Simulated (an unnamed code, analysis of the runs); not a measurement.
# Scatterers in a linear Hf chain, part 5 of 5

Which defect blocks the current most, and in which spin?

unnamed code; DFT PBE, plane waves, PAW; relaxation of a chain's period (the session's first sound run).

So far, conductance of the junction (G₀): step 5 (transmission, 13 atoms, defect C set into the chain) 1.49; step 8 (transmission, 12 atoms, defect one Hf replaced by Cd) 1.38.

### 9. Conductance and thermopower from T(E), 12 atoms

This step: Landauer integrals over the computed T(E), interpolated linearly between its energies (analysis of the runs above).

This step gave:

| Property | Result |
| --- | --- |
| conductance at 300 K, interpolated from T(E) | 1.384 G₀ |
| thermopower at 300 K | -2.139 μV/K |
| Lorenz number over L0 | 0.9977 |
| spin polarisation of the transmission | 0.8307 % |

T(E) held rigid; rough near sharp steps of T(E). Conductance at 300 K against shift of the leads' level:

| shift of the leads' level (eV) | conductance at 300 K (G₀) |
| --- | --- |
| -1.50 | 0.914 |
| -1.25 | 0.864 |
| -1.00 | 0.737 |
| -0.75 | 1.04 |
| -0.50 | 1.13 |
| -0.25 | 1.26 |
| 0.00 | 1.38 |
| 0.25 | 1.48 |
| 0.50 | 1.71 |
| 0.75 | 2.44 |
| 1.00 | 1.34 |
| 1.25 | 0.602 |
| 1.50 | 0.526 |

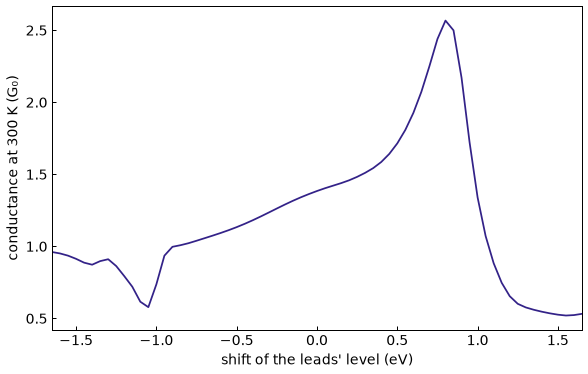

Conductance at 300 K, plotted against shift of the leads' level.

T(E) held rigid; rough near sharp steps of T(E). The thermopower at 300 K by shift of the leads' level:

```csv
shift of the leads' level (eV),thermopower at 300 K (μV/K)
-1.50,3.84
-1.25,10.2
-1.00,-38.2
-0.75,-2.45
-0.50,-2.85
-0.25,-3.20
0.00,-2.14
0.25,-2.58
0.50,-7.12
0.75,-9.55
1.00,35.3
1.25,9.31
1.50,2.11
```

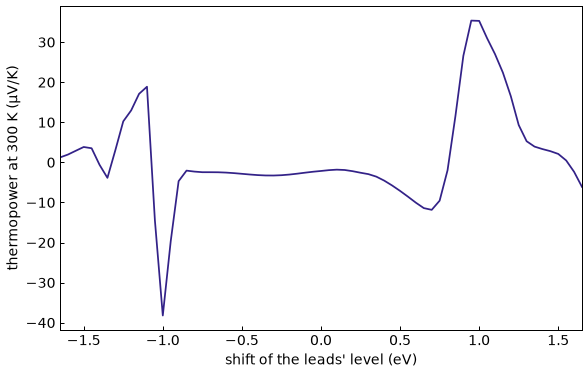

Thermopower at 300 K against shift of the leads' level.

The two levels move by half the bias each and T(E) is held rigid. Current from the zero-bias T(E) against bias:

```
bias (V)  current from the zero-bias T(E) (μA)
   0.000                                     0
   0.100                                  10.7
   0.200                                  21.4
   0.300                                  32.1
   0.400                                  42.8
   0.500                                  53.4
   0.600                                  64.1
   0.700                                  74.7
   0.800                                  85.4
   0.900                                  96.2
   1.000                                   107
   1.100                                   118
   1.200                                   130
   1.300                                   142
   1.400                                   154
   1.500                                   167
   1.600                                   181
   1.700                                   195
   1.800                                   208
   1.900                                   219
   2.000                                   228
```

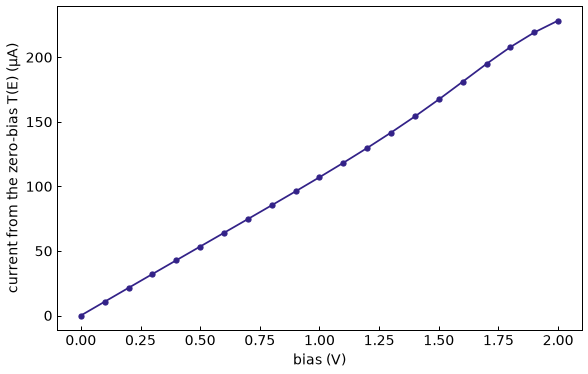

Current from the zero-bias T(E) against bias.

The thermopower is -2.14 μV/K. The Lorenz ratio is 1.00, where the Wiedemann-Franz law gives 1. Moving the level by up to 0.1 eV either way gives -2.6 to -1.8 μV/K.

### 10. Relaxation of the scattering region, 14 atoms, defect NO placed at the side, top site

This step: DFT PBE, plane waves, PAW; relaxation of a junction in a chain, ends held (unnamed code).

System of this step: linear Hf chain, NO placed at the side, top site. The cell holds 14 atoms: 12 Hf, 1 N and 1 O. Cell: a = 7.500 Å, b = 7.500 Å, c = 31.203 Å, α = 90.0°, β = 90.0°, γ = 90.0°. Regions: held atoms, 7 atoms (7 Hf); free atoms, 7 atoms (5 Hf, 1 N and 1 O). Vacuum lies along a and b. The structure's axis is c.

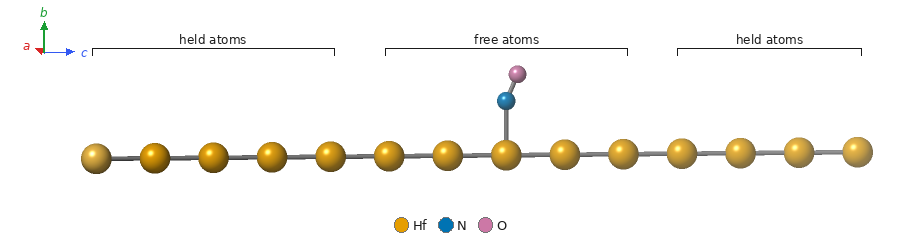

The cell of this step (hafnium orange, nitrogen blue, oxygen pink). Some periodic images of atoms are drawn too.

7 atoms at the defect are free to relax, while 7 stay where the perfect chain has them, so that the ends still repeat as a lead.

input.yaml reads:

```yaml
crystal:
  lattice:
    - [7.5, 0.0, 0.0]
    - [0.0, 7.5, 0.0]
    - [0.0, 0.0, 31.2029100335]
  atoms:
    - { symbol: Hf, position: [0.5, 0.5, 0.0], spin: 0.17 }
    - { symbol: Hf, position: [0.5, 0.5, 0.083333333], spin: 0.17 }
    - { symbol: Hf, position: [0.5, 0.5, 0.166666667], spin: 0.17 }
    - { symbol: Hf, position: [0.5, 0.5, 0.25], spin: 0.17 }
    - { symbol: Hf, position: [0.5, 0.5, 0.333333333], spin: 0.17 }
    - { symbol: Hf, position: [0.5, 0.5, 0.416666667], spin: 0.17 }
    - { symbol: Hf, position: [0.5, 0.5, 0.5], spin: 0.17 }
    - { symbol: Hf, position: [0.5, 0.5, 0.583333333], spin: 0.17 }
    - { symbol: Hf, position: [0.5, 0.5, 0.666666667], spin: 0.17 }
    - { symbol: Hf, position: [0.5, 0.5, 0.75], spin: 0.17 }
    - { symbol: Hf, position: [0.5, 0.5, 0.833333333], spin: 0.17 }
    - { symbol: Hf, position: [0.5, 0.5, 0.916666667], spin: 0.17 }
    - { symbol: "N", position: [0.5, 0.81816, 0.5], spin: 0.3 }
    - { symbol: O, position: [0.5, 0.97416, 0.516024146], spin: 0.3 }
magnetization:
  spin_polarized: true
kpoints:
  mp_grid: { grid: [1, 1, 2] }
scf:
  occupations: { method: fermi_dirac, width: 0.05 }
hamiltonian:
  xc: pbe
relax:
  constraints: [{ sites: [0, 1, 2, 3, 9, 10, 11] }]
  f_tol: 0.03
  max_steps: 40
```

On the command line:

```sh
> dft run input.yaml --threads 4 --pin off --max-ram 8192MiB --backend cpu --events-out ev --progress --plain --runs-dir out
```

Numbers of over 12 decimals in the logs are rounded to 6 here.

Log:

```text
Engine: dft, aarch64-unknown-linux-gnu
Pseudopotentials: kind: paw
Pseudopotential: Hf, paw, valence charge 26, recommended cutoff 420 eV (normal), Hf.paw
Pseudopotential: N, paw, valence charge 5, recommended cutoff 420 eV (normal), N.paw
Pseudopotential: O, paw, valence charge 6, recommended cutoff 420 eV (normal), O.paw
Functional definition: PBE
  parameter kappa = 0.804
  parameter beta = 0.066725
  exchange = pbe_x(kappa = kappa, mu = beta*pi^2/3)
  correlation = pbe_c(beta = beta)
Crystal: 14 atoms, lattice volume = 1755.164 Å³
Basis set: ecut = 420 eV, 34361 PW (Γ), exchange–correlation on 108×108×432 points (8 copies of the dense FFT grid, shifted against one another)
Bands: 196, of which v1, the nominal top of the filled ones, is band 162 counted from 1 (161 counted from 0)
Symmetry: 2 space group operations
Space group: Pm (ITA 6), of the structure as read, at distance tolerance 1.2e-4 Å
Magnetic group: BNS 6.18 (UNI 25), of the structure as read, at distance tolerance 1.2e-4 Å
k-points: 2
Non-local potential: Hf, projectors of the file, l = 0: 3, l = 1: 2, l = 2: 2, l = 3: 3
Non-local potential: N, projectors of the file, l = 0: 2, l = 1: 2, l = 2: 1
Non-local potential: O, projectors of the file, l = 0: 2, l = 1: 2, l = 2: 1
PAW form: soft (Blöchl's): semilocal exchange-correlation on the pseudo side does not see the compensation charge
PAW one-centre angular grid: Hf, 590 points (default); XC on 64 Gauss nodes
PAW one-centre angular grid: N, 110 points (default); XC on 64 Gauss nodes
PAW one-centre angular grid: O, 110 points (default); XC on 64 Gauss nodes
Initial density: superposition of atomic densities (neutral atoms: chi_scale 0, normalization atom)
Starting moments: Σ|m| = 2.64 μB on 14 of 14 sites
Initial wavefunctions: pseudopotential atomic-orbital guess
Functional: x = pbe(κ = 0.804, μ = 0.219515), c = pbe(β = 0.066725)
SCF iter   1: F=—  HF=-189551.017522 eV  |F-HF|=—  |Δ(HF+E_count)|=         —  Δρ=1.52e-2 (↑1.52e-2 ↓1.51e-2)  dr2=2.70e1  dr2_m=4.97e-2  M=1.516 μB ∫|m|=1.520 μB  β_m=0.30  ethr=3.10e-3  ⟨swp⟩=7.0  Hψ=2998  notcnv=0
Mixer restart at iter 1: flushing history
preconditioner: auto → LDOS  [metal: Δε(μ)=0.043 eV  Ē_g=11.385 eV  σ=0.050 eV  W_gap=0.21  n_scr=280 (ndim 8)  ℏωp=13.3 eV  f_vac=0.628  D(μ)=19.40/eV (n_scr^D=86)]
spin=Collinear: LDOS preconditioning applied to the charge; magnetization (m = ρ↑ − ρ↓) channel mixes plain (no charge-response kernel on spin).
SCF iter   2: F=—  HF=-189552.804106 eV  |F-HF|=—  |Δ(HF+E_count)|=    1.79e0  Δρ=9.67e-3 (↑9.53e-3 ↓9.67e-3)  dr2=1.10e1  dr2_m=2.87e-2  M=1.552 μB ∫|m|=1.557 μB  β_m=0.55  ethr=3.10e-3  ⟨swp⟩=2.2  Hψ=1489  notcnv=0  defer=4
[...]
SCF iter  13: F=—  HF=-189556.091911 eV  |F-HF|=—  |Δ(HF+E_count)|=   6.81e-5  Δρ=1.65e-5 (↑1.61e-5 ↓1.65e-5)  dr2=1.01e-5  dr2_m=3.47e-6  M=1.591 μB ∫|m|=2.195 μB  β_m=0.96  ethr=3.77e-9  ⟨swp⟩=3.2  Hψ=1623  notcnv=0  defer=1
SCF iter  14: F=—  HF=-189556.091938 eV  |F-HF|=—  |Δ(HF+E_count)|=   2.69e-5  Δρ=1.33e-5 (↑1.33e-5 ↓1.16e-5)  dr2=7.98e-6  dr2_m=1.85e-6  M=1.601 μB ∫|m|=2.213 μB  β_m=0.91  ethr=3.13e-9  ⟨swp⟩=3.2  Hψ=1582  notcnv=0  defer=1
SCF iter  15: F=—  HF=-189556.091959 eV  |F-HF|=—  |Δ(HF+E_count)|=   2.07e-5  Δρ=9.74e-6 (↑8.05e-6 ↓9.74e-6)  dr2=2.45e-5  dr2_m=7.98e-7  M=1.613 μB ∫|m|=2.236 μB  β_m=0.90  ethr=2.47e-9  ⟨swp⟩=3.2  Hψ=1607  notcnv=0  defer=1
SCF iter  16: F=—  HF=-189556.091964 eV  |F-HF|=—  |Δ(HF+E_count)|=   5.73e-6  Δρ=5.59e-6 (↑5.51e-6 ↓5.59e-6)  dr2=3.30e-6  dr2_m=3.58e-7  M=1.617 μB ∫|m|=2.246 μB  β_m=0.95  ethr=2.47e-9  ⟨swp⟩=3.5  Hψ=2973  notcnv=0
SCF iter  17: F=-189556.091967 eV  HF=-189556.091968 eV  |F-HF|=8.46e-7  |Δ(HF+E_count)|=   3.51e-6  Δρ=4.43e-6 (↑4.43e-6 ↓4.21e-6)  dr2=7.59e-7  dr2_m=1.98e-7  M=1.619 μB ∫|m|=2.250 μB  ethr=1.02e-9  ⟨swp⟩=4.5  Hψ=2331  notcnv=0
SCF 1 converged in 17 iterations: F = -189556.091967 eV  dr2 = 7.59e-7
[... from here on, the SCF cycles and remarks between the steps are left out, and one step in 5 is shown ...]
relax step   1: F+E_penalty+E_count = -189556.09196707 eV  Δ(F+E_penalty+E_count) = +0.000e0 eV  max|allowed force component| = 3.341e0 eV/Å  Δτ_max = 0.0000 Å  (17 SCF iters, dr2 threshold 2.25e-5 eV, accepted)
relax step   2: F+E_penalty+E_count = -189557.20673885 eV  Δ(F+E_penalty+E_count) = -1.115e0 eV  max|allowed force component| = 2.409e0 eV/Å  Δτ_max = 0.1949 Å  (17 SCF iters, dr2 threshold 1.00e-4 eV, accepted)
relax step   5: F+E_penalty+E_count = -189557.57880553 eV  Δ(F+E_penalty+E_count) = -1.260e-1 eV  max|allowed force component| = 8.720e-1 eV/Å  Δτ_max = 0.0972 Å  (9 SCF iters, dr2 threshold 1.00e-4 eV, accepted)
relax step  10: F+E_penalty+E_count = -189558.72057461 eV  Δ(F+E_penalty+E_count) = -3.414e-1 eV  max|allowed force component| = 1.249e0 eV/Å  Δτ_max = 0.1948 Å  (58 SCF iters, accepted)
relax step  15: F+E_penalty+E_count = -189559.99918276 eV  Δ(F+E_penalty+E_count) = +5.464e-2 eV  max|allowed force component| = 1.664e0 eV/Å  Δτ_max = 0.1999 Å  (67 SCF iters, rejected (line search))
relax step  20: F+E_penalty+E_count = -189562.64391832 eV  Δ(F+E_penalty+E_count) = -7.044e-1 eV  max|allowed force component| = 1.499e0 eV/Å  Δτ_max = 0.1950 Å  (68 SCF iters, accepted)
relax step  25: F+E_penalty+E_count = -189564.51208014 eV  Δ(F+E_penalty+E_count) = -3.926e-1 eV  max|allowed force component| = 9.816e-1 eV/Å  Δτ_max = 0.1950 Å  (23 SCF iters, accepted)
relax step  28: F+E_penalty+E_count = -189565.25717858 eV  Δ(F+E_penalty+E_count) = -1.133e-1 eV  max|allowed force component| = 7.567e-1 eV/Å  Δτ_max = 0.1933 Å  (32 SCF iters, accepted)
[...]
spin=Collinear: LDOS preconditioning applied to the charge; magnetization (m = ρ↑ − ρ↓) channel mixes plain (no charge-response kernel on spin).
[...]
iteration 56: the SCF's residuals had fallen too slowly under its mixing. It goes on by minimising its free energy, and can end on another state than longer mixing would; under `scf.algorithm: density_mixing` no SCF does so, but by `scf.convergence.dm_fallback`
[...]
[key lines of the parts left out:]
The SCF converged. Along the directions that its mixing steps explored, a Ritz value of the dielectric operator 1 − χ₀K read negative at each of the l
```

The job ended after 1.5 h (4 threads of Arm Neoverse V1, shared host; peak memory 6.5 GiB).

The run was cut off at its time limit.

### 11. Results

| Quantity | Value |
| --- | --- |
| conductance of the perfect wire | 4.49 G₀ |
| conductance, C set into the chain | 1.49 G₀ |
| thermopower, C set into the chain | -0.0365 μV/K |
| conductance, one Hf replaced by Cd | 1.38 G₀ |
| thermopower, one Hf replaced by Cd | -2.14 μV/K |

In words: The lowest conductance comes with one Hf replaced by Cd (1.38 G₀) and the highest with C set into the chain (1.49 G₀); the error terms are large enough to blur that order. With C set into the chain, 33 % of the conductance of that run's own lead (4.48 G₀) is left. With one Hf replaced by Cd, 32 % of the conductance of that run's own lead (4.27 G₀) is left. Transport is coherent and elastic here: the atoms are frozen, so scattering by vibrations plays no part. The free region is short: held atoms still bear up to 1.9 eV/Å after a relaxation. Spin-orbit coupling is left out, which matters for the bands of heavy atoms. No search over magnetic orders was made; another may lie lower. In 2 runs the program finds the step of the lead's Hamiltonian too large, so longer leads may change the transmission. One term of the program's error estimate for a conductance, of a junction or of the perfect wire, reaches 15 % in this session. For the perfect chain only parallel moments were started; its antiparallel and spiral orders were not tested. The lead's cell of one atom keeps the chain straight and evenly spaced; a zigzag or dimerised form may lie lower.

[Logs are printed without paths, hosts, clocks, repeated set-up lines and the standing remarks that a program may print on its own settings, such as how far it seeks lower states.]

[Hosts, paths, dates, database ids (printed as entryN), source tags and the programs' standing remarks are cut or masked in the printed files.]
